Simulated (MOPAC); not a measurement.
C2H6AlO: geometry relaxation (part 1 of 4)

System: C2H6AlO, multiplicity 2.
Method: PM6, unrestricted (MOPAC 23.2.5).

The atoms were displaced at random from an optimised geometry.

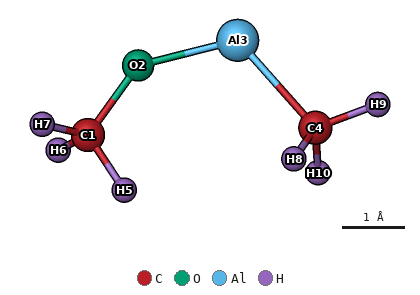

The structure as given in the input (ball-and-stick view, seen at a tilt; atoms are numbered from 1 in the order of the input). Sticks mark near contacts. Bond lengths as drawn: Al–C 1.98 Å, Al–O 1.69 Å, C–H 1.06 to 1.12 Å and C–O 1.41 Å.

**The input (run.mop)**
```
PM6 DOUBLET UHF GRADIENTS MULLIK GNORM=0.05 DISP CYCLES=300 AUX(PRECISION=9) THREADS=1
C2H6AlO, PM6

C      0.023994     1.736045    -0.606198
O     -0.570604     0.604825    -1.203371
Al    -0.731398    -1.048692    -0.901323
C      0.081166    -1.770354     0.751205
H      0.537955     1.473325     0.351236
H     -0.721186     2.486440    -0.355025
H      0.728134     2.171721    -1.273266
H      1.125584    -1.472732     0.805367
H      0.027044    -2.874820     0.810009
H     -0.426872    -1.347042     1.616919
```

Machine: 1 thread of Arm Neoverse V2, 128 GiB of memory available, shared host.

Command:
```bash
mopac run.mop
```

**What the program printed**
```
MOPAC v23.2.5
PM6 CALCULATION RESULTS

 *  PM6        - The PM6 Hamiltonian to be used
 *  DOUBLET    - SPIN STATE DEFINED AS A DOUBLET
 *  UHF        - UNRESTRICTED HARTREE-FOCK CALCULATION
 *  THREADS=1  - MULTI-THREADING NOT USED
 *  CYCLES=    - DO A MAXIMUM OF 300 STEPS
 *  GNORM      - EXIT WHEN GRADIENT NORM DROPS BELOW 0.050
 *  AUX        - OUTPUT AUXILIARY INFORMATION
 *  GRADIENTS  - ALL GRADIENTS TO BE PRINTED
 *  DISP       - PRINT DISPERSION AND HYDROGEN BOND ENERGIES
 *  MULLIK     - THE MULLIKEN ANALYSIS TO BE PERFORMED
PM6 DOUBLET UHF GRADIENTS MULLIK GNORM=0.05 DISP CYCLES=300 AUX(PRECISION=9) THREADS=1
 C2H6AlO, PM6

   ATOM   CHEMICAL          X               Y               Z
  NUMBER   SYMBOL      (ANGSTROMS)     (ANGSTROMS)     (ANGSTROMS)

     1       C          0.02399400  *   1.73604500  *  -0.60619800  *
     2       O         -0.57060400  *   0.60482500  *  -1.20337100  *
     3      Al         -0.73139800  *  -1.04869200  *  -0.90132300  *
     4       C          0.08116600  *  -1.77035400  *   0.75120500  *
     5       H          0.53795500  *   1.47332500  *   0.35123600  *
     6       H         -0.72118600  *   2.48644000  *  -0.35502500  *
     7       H          0.72813400  *   2.17172100  *  -1.27326600  *
     8       H          1.12558400  *  -1.47273200  *   0.80536700  *
     9       H          0.02704400  *  -2.87482000  *   0.81000900  *
    10       H         -0.42687200  *  -1.34704200  *   1.61691900  *

          CARTESIAN COORDINATES

    NO.       ATOM           X           Y           Z

     1         C          0.0240      1.7360     -0.6062
     2         O         -0.5706      0.6048     -1.2034
     3        Al         -0.7314     -1.0487     -0.9013
     4         C          0.0812     -1.7704      0.7512
     5         H          0.5380      1.4733      0.3512
     6         H         -0.7212      2.4864     -0.3550
     7         H          0.7281      2.1717     -1.2733
     8         H          1.1256     -1.4727      0.8054
     9         H          0.0270     -2.8748      0.8100
    10         H         -0.4269     -1.3470      1.6169

           Empirical Formula: C2 H6 O Al  =    10 atoms

      MOLECULAR POINT GROUP   :   C1

 DOUBLET STATE CALCULATION

          UHF CALCULATION, NO. OF ALPHA ELECTRONS =   12
                           NO. OF BETA  ELECTRONS =   11

          Geometry optimization using EF

          DIAGONAL MATRIX USED AS START HESSIAN
```

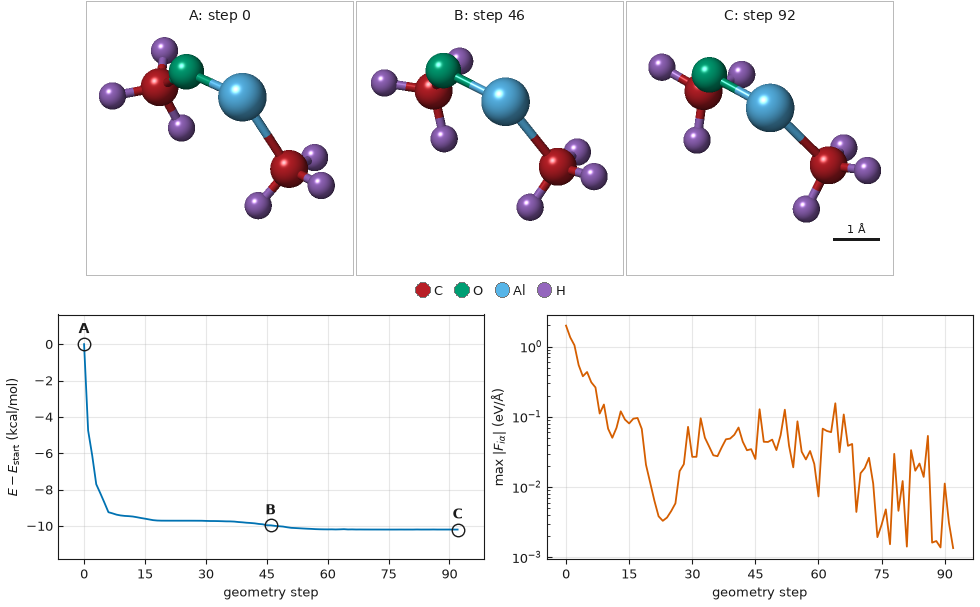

Frames of the relaxation (ball-and-stick view, seen at a tilt) above the curves, on which the letters mark them (steps are counted from 0).

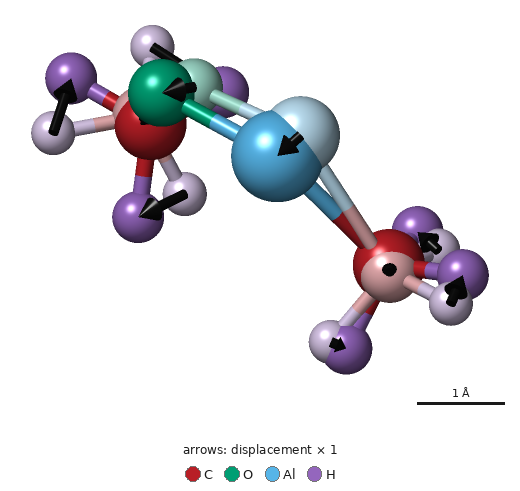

Start (faint) and end (solid) with the displacements as black arrows, at true length (ball-and-stick view, seen at a tilt). The two geometries are laid on each other by the best rigid fit. The largest move after the best rigid fit is that of H6, 0.99 Å. Largest moves by element: H 0.99 Å, O 0.44 Å, Al 0.36 Å, C 0.15 Å. Distances before and after: O2–Al3 1.689 → 1.742 Å, C1–H7 1.063 → 1.100 Å, C1–O2 1.411 → 1.438 Å, C1–H5 1.118 → 1.095 Å. Among the angles that change: C1–O2–Al3 138.6° → 115.6°, O2–Al3–C4 117.9° → 125.8°, O2–C1–H7 110.0° → 102.6°. The energy falls by 10.2 kcal/mol in 92 geometry steps. Largest force component: 2 eV/Å at the start, 0.0014 eV/Å at the end. (Atoms are counted from 1 in the order of the input.)

```
 CYCLE:     1 TIME:   0.008 TIME LEFT:  2.00D  GRAD.:    97.800 HEAT: -27.22411
 CYCLE:     2 TIME:   0.004 TIME LEFT:  2.00D  GRAD.:    49.468 HEAT: -31.96841
 CYCLE:     3 TIME:   0.004 TIME LEFT:  2.00D  GRAD.:    51.152 HEAT: -33.33597
 CYCLE:     4 TIME:   0.000 TIME LEFT:  2.00D  GRAD.:    28.069 HEAT: -34.92732
 CYCLE:     5 TIME:   0.008 TIME LEFT:  2.00D  GRAD.:    21.268 HEAT: -35.42016
 CYCLE:     6 TIME:   0.000 TIME LEFT:  2.00D  GRAD.:    21.205 HEAT: -35.93271
 CYCLE:     7 TIME:   0.008 TIME LEFT:  2.00D  GRAD.:    13.962 HEAT: -36.46325
 CYCLE:     8 TIME:   0.004 TIME LEFT:  2.00D  GRAD.:    10.644 HEAT: -36.52705
 CYCLE:     9 TIME:   0.004 TIME LEFT:  2.00D  GRAD.:     5.348 HEAT: -36.59833
 CYCLE:    10 TIME:   0.004 TIME LEFT:  2.00D  GRAD.:     5.714 HEAT: -36.64172
 CYCLE:    11 TIME:   0.000 TIME LEFT:  2.00D  GRAD.:     4.086 HEAT: -36.66708
 CYCLE:    12 TIME:   0.004 TIME LEFT:  2.00D  GRAD.:     2.901 HEAT: -36.68052
 CYCLE:    13 TIME:   0.004 TIME LEFT:  2.00D  GRAD.:     3.308 HEAT: -36.70078
 CYCLE:    14 TIME:   0.004 TIME LEFT:  2.00D  GRAD.:     5.087 HEAT: -36.73928
 CYCLE:    15 TIME:   0.004 TIME LEFT:  2.00D  GRAD.:     5.399 HEAT: -36.78171
 CYCLE:    16 TIME:   0.000 TIME LEFT:  2.00D  GRAD.:     4.736 HEAT: -36.81935
 CYCLE:    17 TIME:   0.004 TIME LEFT:  2.00D  GRAD.:     4.599 HEAT: -36.86015
 CYCLE:    18 TIME:   0.004 TIME LEFT:  2.00D  GRAD.:     4.965 HEAT: -36.90037
 CYCLE:    19 TIME:   0.000 TIME LEFT:  2.00D  GRAD.:     3.127 HEAT: -36.92099
 CYCLE:    20 TIME:   0.004 TIME LEFT:  2.00D  GRAD.:     1.033 HEAT: -36.92814
 CYCLE:    21 TIME:   0.004 TIME LEFT:  2.00D  GRAD.:     0.580 HEAT: -36.92951
 CYCLE:    22 TIME:   0.000 TIME LEFT:  2.00D  GRAD.:     0.345 HEAT: -36.92995
 CYCLE:    23 TIME:   0.004 TIME LEFT:  2.00D  GRAD.:     0.213 HEAT: -36.93017
 CYCLE:    24 TIME:   0.004 TIME LEFT:  2.00D  GRAD.:     0.190 HEAT: -36.93027
 CYCLE:    25 TIME:   0.000 TIME LEFT:  2.00D  GRAD.:     0.195 HEAT: -36.93034
 CYCLE:    26 TIME:   0.004 TIME LEFT:  2.00D  GRAD.:     0.268 HEAT: -36.93046
 CYCLE:    27 TIME:   0.004 TIME LEFT:  2.00D  GRAD.:     0.335 HEAT: -36.93063
 CYCLE:    28 TIME:   0.000 TIME LEFT:  2.00D  GRAD.:     0.746 HEAT: -36.93149
 CYCLE:    29 TIME:   0.004 TIME LEFT:  2.00D  GRAD.:     0.954 HEAT: -36.93260
 CYCLE:    30 TIME:   0.004 TIME LEFT:  2.00D  GRAD.:     4.228 HEAT: -36.93368
 CYCLE:    31 TIME:   0.004 TIME LEFT:  2.00D  GRAD.:     1.368 HEAT: -36.94197
 CYCLE:    32 TIME:   0.000 TIME LEFT:  2.00D  GRAD.:     1.359 HEAT: -36.94802
 CYCLE:    33 TIME:   0.004 TIME LEFT:  2.00D  GRAD.:     5.014 HEAT: -36.94881
 CYCLE:    34 TIME:   0.008 TIME LEFT:  2.00D  GRAD.:     2.962 HEAT: -36.95265
 CYCLE:    35 TIME:   0.004 TIME LEFT:  2.00D  GRAD.:     2.448 HEAT: -36.95868
 CYCLE:    36 TIME:   0.000 TIME LEFT:  2.00D  GRAD.:     1.420 HEAT: -36.96668
 CYCLE:    37 TIME:   0.004 TIME LEFT:  2.00D  GRAD.:     1.585 HEAT: -36.96913
 CYCLE:    38 TIME:   0.004 TIME LEFT:  2.00D  GRAD.:     2.004 HEAT: -36.97926
 CYCLE:    39 TIME:   0.004 TIME LEFT:  2.00D  GRAD.:     2.544 HEAT: -37.00336
 CYCLE:    40 TIME:   0.004 TIME LEFT:  2.00D  GRAD.:     2.358 HEAT: -37.01966
 CYCLE:    41 TIME:   0.004 TIME LEFT:  2.00D  GRAD.:     2.733 HEAT: -37.04144
 CYCLE:    42 TIME:   0.008 TIME LEFT:  2.00D  GRAD.:     4.393 HEAT: -37.05563
 CYCLE:    43 TIME:   0.000 TIME LEFT:  2.00D  GRAD.:     2.580 HEAT: -37.07549
 CYCLE:    44 TIME:   0.004 TIME LEFT:  2.00D  GRAD.:     2.060 HEAT: -37.10725
 CYCLE:    45 TIME:   0.004 TIME LEFT:  2.00D  GRAD.:     2.249 HEAT: -37.12780
 CYCLE:    46 TIME:   0.004 TIME LEFT:  2.00D  GRAD.:     1.357 HEAT: -37.18211
 CYCLE:    47 TIME:   0.000 TIME LEFT:  2.00D  GRAD.:     7.354 HEAT: -37.18586
 CYCLE:    48 TIME:   0.004 TIME LEFT:  2.00D  GRAD.:     2.378 HEAT: -37.21441
 CYCLE:    49 TIME:   0.004 TIME LEFT:  2.00D  GRAD.:     2.539 HEAT: -37.23444
 CYCLE:    50 TIME:   0.004 TIME LEFT:  2.00D  GRAD.:     3.036 HEAT: -37.25293
 CYCLE:    51 TIME:   0.004 TIME LEFT:  2.00D  GRAD.:     2.008 HEAT: -37.29108
 CYCLE:    52 TIME:   0.004 TIME LEFT:  2.00D  GRAD.:     2.508 HEAT: -37.32259
 CYCLE:    53 TIME:   0.000 TIME LEFT:  2.00D  GRAD.:     6.080 HEAT: -37.33448
 CYCLE:    54 TIME:   0.004 TIME LEFT:  2.00D  GRAD.:     2.289 HEAT: -37.34720
 CYCLE:    55 TIME:   0.004 TIME LEFT:  2.00D  GRAD.:     1.202 HEAT: -37.36008
 CYCLE:    56 TIME:   0.004 TIME LEFT:  2.00D  GRAD.:     4.262 HEAT: -37.37179
 CYCLE:    57 TIME:   0.000 TIME LEFT:  2.00D  GRAD.:     1.493 HEAT: -37.38130
 CYCLE:    58 TIME:   0.004 TIME LEFT:  2.00D  GRAD.:     1.371 HEAT: -37.39465
 CYCLE:    59 TIME:   0.004 TIME LEFT:  2.00D  GRAD.:     1.365 HEAT: -37.40202
 CYCLE:    60 TIME:   0.004 TIME LEFT:  2.00D  GRAD.:     0.972 HEAT: -37.40628
 CYCLE:    61 TIME:   0.000 TIME LEFT:  2.00D  GRAD.:     0.422 HEAT: -37.40868
 CYCLE:    62 TIME:   0.012 TIME LEFT:  2.00D  GRAD.:     2.355 HEAT: -37.40623
 CYCLE:    63 TIME:   0.004 TIME LEFT:  2.00D  GRAD.:     2.420 HEAT: -37.41228
 CYCLE:    64 TIME:   0.004 TIME LEFT:  2.00D  GRAD.:     2.309 HEAT: -37.40617
 CYCLE:    65 TIME:   0.008 TIME LEFT:  2.00D  GRAD.:     5.273 HEAT: -37.39688
 CYCLE:    66 TIME:   0.000 TIME LEFT:  2.00D  GRAD.:     1.085 HEAT: -37.41222
 CYCLE:    67 TIME:   0.008 TIME LEFT:  2.00D  GRAD.:     3.916 HEAT: -37.40877
 CYCLE:    68 TIME:   0.004 TIME LEFT:  2.00D  GRAD.:     1.362 HEAT: -37.41467
 CYCLE:    69 TIME:   0.000 TIME LEFT:  2.00D  GRAD.:     1.395 HEAT: -37.41347
 CYCLE:    70 TIME:   0.004 TIME LEFT:  2.00D  GRAD.:     0.193 HEAT: -37.41523
 CYCLE:    71 TIME:   0.004 TIME LEFT:  2.00D  GRAD.:     0.685 HEAT: -37.41581
 CYCLE:    72 TIME:   0.004 TIME LEFT:  2.00D  GRAD.:     0.805 HEAT: -37.41646
 CYCLE:    73 TIME:   0.004 TIME LEFT:  2.00D  GRAD.:     1.166 HEAT: -37.41666
 CYCLE:    74 TIME:   0.000 TIME LEFT:  2.00D  GRAD.:     0.460 HEAT: -37.41691
 CYCLE:    75 TIME:   0.004 TIME LEFT:  2.00D  GRAD.:     0.104 HEAT: -37.41746
 CYCLE:    76 TIME:   0.004 TIME LEFT:  2.00D  GRAD.:     0.166 HEAT: -37.41766
 CYCLE:    77 TIME:   0.004 TIME LEFT:  2.00D  GRAD.:     0.242 HEAT: -37.41765
 CYCLE:    78 TIME:   0.000 TIME LEFT:  2.00D  GRAD.:     0.090 HEAT: -37.41770
 CYCLE:    79 TIME:   0.004 TIME LEFT:  2.00D  GRAD.:     1.224 HEAT: -37.41640
 CYCLE:    80 TIME:   0.004 TIME LEFT:  2.00D  GRAD.:     0.174 HEAT: -37.41771
 CYCLE:    81 TIME:   0.004 TIME LEFT:  2.00D  GRAD.:     0.566 HEAT: -37.41733
 CYCLE:    82 TIME:   0.004 TIME LEFT:  2.00D  GRAD.:     0.081 HEAT: -37.41772
 CYCLE:    83 TIME:   0.000 TIME LEFT:  2.00D  GRAD.:     1.401 HEAT: -37.41373
 CYCLE:    84 TIME:   0.004 TIME LEFT:  2.00D  GRAD.:     0.767 HEAT: -37.41712
 CYCLE:    85 TIME:   0.004 TIME LEFT:  2.00D  GRAD.:     0.929 HEAT: -37.41650
 CYCLE:    86 TIME:   0.004 TIME LEFT:  2.00D  GRAD.:     0.585 HEAT: -37.41675
 CYCLE:    87 TIME:   0.004 TIME LEFT:  2.00D  GRAD.:     2.290 HEAT: -37.41386
 CYCLE:    88 TIME:   0.000 TIME LEFT:  2.00D  GRAD.:     0.089 HEAT: -37.41705
 CYCLE:    89 TIME:   0.004 TIME LEFT:  2.00D  GRAD.:     0.083 HEAT: -37.41680
 CYCLE:    90 TIME:   0.004 TIME LEFT:  2.00D  GRAD.:     0.066 HEAT: -37.41679
 CYCLE:    91 TIME:   0.000 TIME LEFT:  2.00D  GRAD.:     0.501 HEAT: -37.41676
 CYCLE:    92 TIME:   0.004 TIME LEFT:  2.00D  GRAD.:     0.148 HEAT: -37.41688
 CYCLE:    93 TIME:   0.004 TIME LEFT:  2.00D  GRAD.:     0.070 HEAT: -37.41691

 HEAT OF FORMATION IS ESSENTIALLY STATIONARY

 -------------------------------------------------------------------------------
 PM6 DOUBLET UHF GRADIENTS MULLIK GNORM=0.05 DISP CYCLES=300 AUX(PRECISION=9) THREADS=1
 C2H6AlO, PM6

     GEOMETRY OPTIMISED USING EIGENVECTOR FOLLOWING (EF).
     SCF FIELD WAS ACHIEVED

                              PM6 CALCULATION

          FINAL HEAT OF FORMATION =        -37.41691 KCAL/MOL =    -156.55235 KJ/MOL

          TOTAL ENERGY            =     -15429.89465 KCAL/MOL = ELECTRONIC ENERGY + CORE-CORE REPULSION
          ENERGY OF ATOMS         =      15392.47774 KCAL/MOL
                              SUM =        -37.41691 KCAL/MOL
          DISPERSION ENERGY       =          0.00000 KCAL/MOL
                              SUM =        -37.41691 KCAL/MOL = FINAL HEAT OF FORMATION

          TOTAL ENERGY            =       -669.10356 EV
          ELECTRONIC ENERGY       =      -1943.80418 EV
          CORE-CORE REPULSION     =       1274.70062 EV
          COSMO AREA              =        121.60 SQUARE ANGSTROMS
          COSMO VOLUME            =        111.87 CUBIC ANGSTROMS

          GRADIENT NORM           =          0.06990          =       0.02210 PER ATOM
          IONIZATION POTENTIAL    =          7.443240 EV
          ALPHA SOMO LUMO (EV)    =         -7.443  1.654
          BETA  SOMO LUMO (EV)    =        -10.190  0.039
          NO. OF ALPHA ELECTRONS  =         12
          NO. OF BETA  ELECTRONS  =         11
          MOLECULAR WEIGHT        =         73.0503         POINT GROUP:  C1

          MOLECULAR DIMENSIONS (Angstroms)

            Atom       Atom       Distance
            H     9    H     7     5.62346
            H    10   Al     3     2.36017
            H     8    H     6     2.02469

          SCF CALCULATIONS        =        112

          WALL-CLOCK TIME         =      0.320 SECONDS
          COMPUTATION TIME        =      0.232 SECONDS

       FINAL  POINT  AND  DERIVATIVES

   PARAMETER     ATOM    TYPE            VALUE        GRADIENT
      1          1  C    CARTESIAN X     0.021489     -0.005779  KCAL/ANGSTROM
      2          1  C    CARTESIAN Y     1.587115      0.007830  KCAL/ANGSTROM
      3          1  C    CARTESIAN Z    -0.516678     -0.010470  KCAL/ANGSTROM
      4          2  O    CARTESIAN X    -0.535104     -0.022062  KCAL/ANGSTROM
      5          2  O    CARTESIAN Y     0.650584     -0.009695  KCAL/ANGSTROM
      6          2  O    CARTESIAN Z    -1.456006      0.017587  KCAL/ANGSTROM
      7          3 Al    CARTESIAN X    -0.616073      0.020426  KCAL/ANGSTROM
      8          3 Al    CARTESIAN Y    -1.002728     -0.004152  KCAL/ANGSTROM
      9          3 Al    CARTESIAN Z    -0.913984      0.000233  KCAL/ANGSTROM
     10          4  C    CARTESIAN X     0.002090      0.009306  KCAL/ANGSTROM
     11          4  C    CARTESIAN Y    -1.673088     -0.000749  KCAL/ANGSTROM
     12          4  C    CARTESIAN Z     0.823341      0.004594  KCAL/ANGSTROM
     13          5  H    CARTESIAN X     1.051326     -0.016895  KCAL/ANGSTROM
     14          5  H    CARTESIAN Y     1.339600      0.003940  KCAL/ANGSTROM
     15          5  H    CARTESIAN Z    -0.239111      0.005570  KCAL/ANGSTROM
     16          6  H    CARTESIAN X    -0.610653     -0.015693  KCAL/ANGSTROM
     17          6  H    CARTESIAN Y     1.697033     -0.001824  KCAL/ANGSTROM
     18          6  H    CARTESIAN Z     0.370923     -0.002761  KCAL/ANGSTROM
     19          7  H    CARTESIAN X     0.016482      0.025151  KCAL/ANGSTROM
     20          7  H    CARTESIAN Y     2.529484      0.001189  KCAL/ANGSTROM
     21          7  H    CARTESIAN Z    -1.084881     -0.006442  KCAL/ANGSTROM
     22          8  H    CARTESIAN X     1.092969     -0.001909  KCAL/ANGSTROM
     23          8  H    CARTESIAN Y    -1.686273     -0.014806  KCAL/ANGSTROM
     24          8  H    CARTESIAN Z     0.823617     -0.006185  KCAL/ANGSTROM
     25          9  H    CARTESIAN X    -0.374620     -0.023670  KCAL/ANGSTROM
     26          9  H    CARTESIAN Y    -2.680794      0.009989  KCAL/ANGSTROM
     27          9  H    CARTESIAN Z     0.994376      0.002365  KCAL/ANGSTROM
     28         10  H    CARTESIAN X    -0.361351      0.031125  KCAL/ANGSTROM
     29         10  H    CARTESIAN Y    -1.003937      0.008279  KCAL/ANGSTROM
     30         10  H    CARTESIAN Z     1.604328     -0.004492  KCAL/ANGSTROM

   ATOM   CHEMICAL          X               Y               Z
  NUMBER   SYMBOL      (ANGSTROMS)     (ANGSTROMS)     (ANGSTROMS)

     1       C          0.02148852  *   1.58711475  *  -0.51667796  *
     2       O         -0.53510384  *   0.65058399  *  -1.45600609  *
     3      Al         -0.61607297  *  -1.00272796  *  -0.91398420  *
     4       C          0.00209038  *  -1.67308840  *   0.82334114  *
     5       H          1.05132631  *   1.33959975  *  -0.23911090  *
     6       H         -0.61065302  *   1.69703261  *   0.37092270  *
     7       H          0.01648230  *   2.52948381  *  -1.08488147  *
     8       H          1.09296921  *  -1.68627343  *   0.82361711  *
     9       H         -0.37461974  *  -2.68079399  *   0.99437640  *
    10       H         -0.36135124  *  -1.00393704  *   1.60432821  *

                             CARTESIAN COORDINATES

   1    C        0.021488517     1.587114753    -0.516677962
   2    O       -0.535103837     0.650583993    -1.456006094
   3   Al       -0.616072970    -1.002727962    -0.913984198
   4    C        0.002090385    -1.673088396     0.823341145
   5    H        1.051326313     1.339599751    -0.239110898
   6    H       -0.610653021     1.697032610     0.370922698
   7    H        0.016482295     2.529483806    -1.084881468
   8    H        1.092969209    -1.686273427     0.823617108
   9    H       -0.374619740    -2.680793990     0.994376401
  10    H       -0.361351236    -1.003937039     1.604328209

           Empirical Formula: C2 H6 O Al  =    10 atoms

      MOLECULAR POINT GROUP   :   C1

          ALPHA EIGENVALUES
 -28.49861 -24.17744 -23.73028 -16.60714 -15.15885 -14.78282 -13.65080 -13.56785
 -12.57267 -10.99706 -10.28207  -7.44324   1.65408   2.79985   4.14077   5.41197
   5.67825   5.84138   6.20513   6.27094   6.36127   7.29473 102.13256 102.16759
 104.38091 104.39375 105.21525

           BETA EIGENVALUES
 -28.33319 -24.16125 -23.59040 -16.48703 -15.13537 -14.66113 -13.59059 -13.47464
 -12.30602 -10.75836 -10.19030   0.03896   1.96037   3.22828   4.39675   5.53431
   5.68525   5.95806   6.26899   6.33249   6.42517   7.33183 105.25218 105.36051
 105.91147 107.48856 107.70082

              NET ATOMIC CHARGES AND DIPOLE CONTRIBUTIONS

  ATOM NO.   TYPE          CHARGE      No. of ELECS.   s-Pop       p-Pop       d-Pop
    1          C          -0.151450        4.1515     1.08522     3.06623
    2          O          -0.534687        6.5347     1.85594     4.67875
    3         Al           0.533780        2.4662     1.19946     1.22095     0.04581
    4          C          -0.709292        4.7093     1.11158     3.59771
    5          H           0.115017        0.8850     0.88498
    6          H           0.114853        0.8851     0.88515
    7          H           0.138254        0.8617     0.86175
    8          H           0.165018        0.8350     0.83498
    9          H           0.164594        0.8354     0.83541
   10          H           0.163914        0.8361     0.83609
 DIPOLE           X         Y         Z       TOTAL
 POINT-CHG.     0.313    -0.587     1.021     1.218
 HYBRID         0.269     0.216     0.520     0.623
 SUM            0.581    -0.371     1.541     1.688

          ATOMIC ORBITAL ELECTRON POPULATIONS
```
